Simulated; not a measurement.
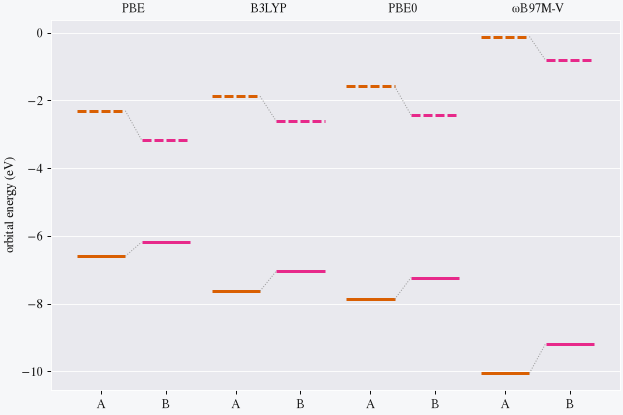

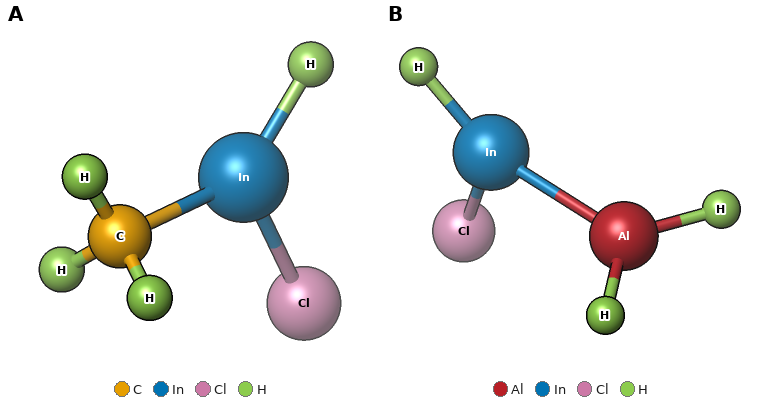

One change: A, CH₄ClIn (SMILES [CH3][InH][Cl]), becomes B, InAlH₃Cl (SMILES [AlH2][InH][Cl]). CH₃ on In is replaced by AlH₂. HOMO (solid) and LUMO (dashed) computed in def2-TZVPP at PBE0-D4/def2-TZVP geometries, both minima by their frequencies, gas phase.

Question: What does the change do to HOMO and LUMO?

Answer: PBE: the HOMO rises by 0.41 eV, the LUMO falls by 0.86 eV, and the separation goes from 4.30 to 3.02 eV. B3LYP: the HOMO rises by 0.59 eV, the LUMO falls by 0.73 eV, and the separation goes from 5.75 to 4.43 eV. PBE0: the HOMO rises by 0.63 eV, the LUMO falls by 0.84 eV, and the separation goes from 6.28 to 4.81 eV. ωB97M-V: the HOMO rises by 0.87 eV, the LUMO falls by 0.70 eV, and the separation goes from 9.94 to 8.37 eV.

Question: Do the functionals agree on the effect?

Answer: They agree on the direction for both levels; the HOMO shift lies between 0.41 and 0.87 eV and the LUMO shift between −0.86 and −0.70 eV, while the separations themselves differ by up to 5.6 eV between functionals.

Known limits of this run: core potentials past krypton; spin-orbit coupling is left out, and with In it can shift these values.
